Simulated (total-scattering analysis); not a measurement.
# Wurtzite GaN from 200 to 2400 K: peaks of G(r) and thermal motion

432 atoms of wurtzite GaN were heated step by step at zero pressure. The method: classical molecular dynamics, Stillinger-Weber Ga-N potential (Bere and Serra, Philos. Mag. 86, 2159 (2006)). On the left stands the X-ray G(r) at three temperatures, each an average over 5.2 ps, on the right the mean square displacement along one direction. The run at 4040 K is left out, neither a sound crystal nor a full liquid.

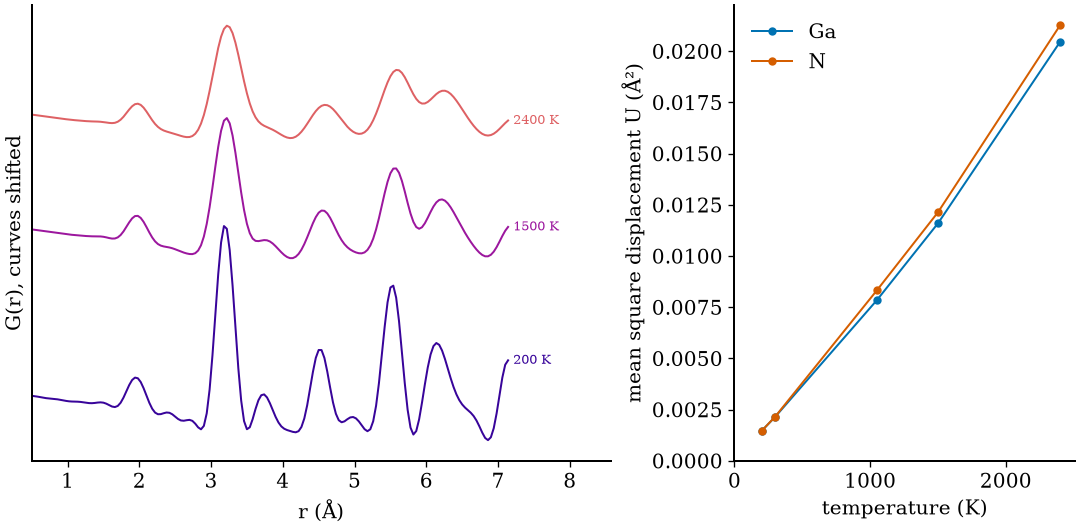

The peaks of G(r) are the distances between atoms; small ripples between them can come from the limited range of Q. Heating makes them wider and lower, since every atom swings further: U of Ga grows from 0.0015 Å² at 200 K to 0.020 Å² at 2400 K. Over that range T rises 12.0-fold and U between 14.0-fold (Ga) and 14.6-fold (N), more than in proportion, since the vibrations aren't quite harmonic. The motion is classical, so U goes to zero with the temperature; real atoms keep their zero-point motion. None of the runs shown melted in its few picoseconds. A small perfect crystal without a surface can be heated well beyond its melting point before it melts.

Unless a measurement is named, the values are calculated.

The run (LAMMPS, dynamics of 58083 steps in all, GaN, 432 atoms) took 33 s on 1 thread of AMD EPYC 9R45 (Zen 5), shared host.
